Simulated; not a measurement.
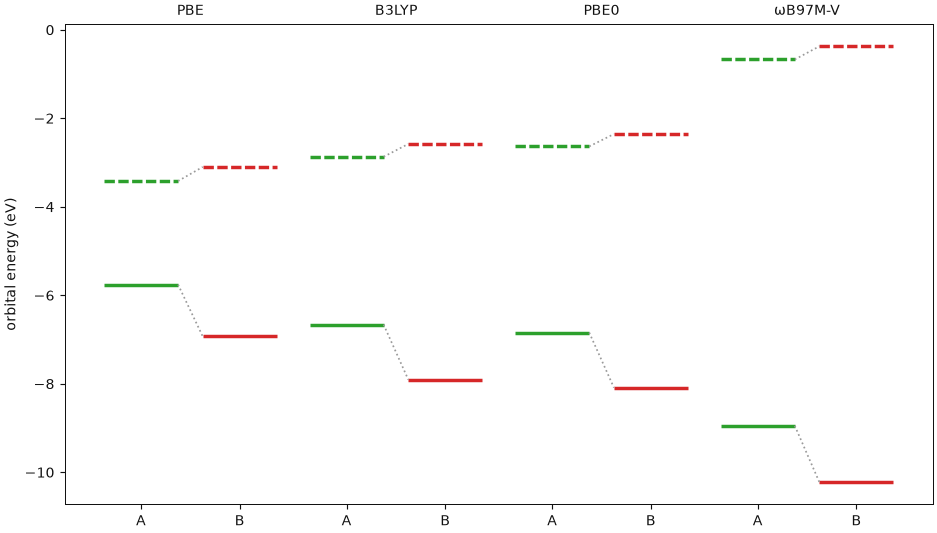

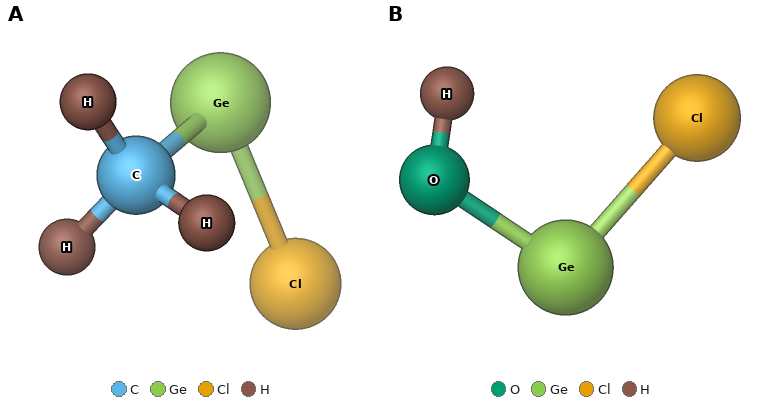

One change: A, CH₃ClGe (SMILES [CH3][Ge][Cl]), becomes B, GeHOCl (SMILES [OH][Ge][Cl]). CH₃ on Ge is replaced by OH. HOMO (solid) and LUMO (dashed) computed in def2-TZVPP at PBE0-D4/def2-TZVP geometries, both minima by their frequencies, gas phase.

What does the change do to HOMO and LUMO?

Answer. PBE: the HOMO falls by 1.17 eV, the LUMO rises by 0.32 eV, and the separation goes from 2.34 to 3.83 eV. B3LYP: the HOMO falls by 1.24 eV, the LUMO rises by 0.29 eV, and the separation goes from 3.79 to 5.33 eV. PBE0: the HOMO falls by 1.24 eV, the LUMO rises by 0.28 eV, and the separation goes from 4.21 to 5.73 eV. ωB97M-V: the HOMO falls by 1.28 eV, the LUMO rises by 0.30 eV, and the separation goes from 8.28 to 9.86 eV.

Do the functionals agree on the effect?

Answer. They agree on the direction for both levels; the HOMO shift lies between −1.28 and −1.17 eV and the LUMO shift between 0.28 and 0.32 eV, while the separations themselves differ by up to 6.0 eV between functionals.
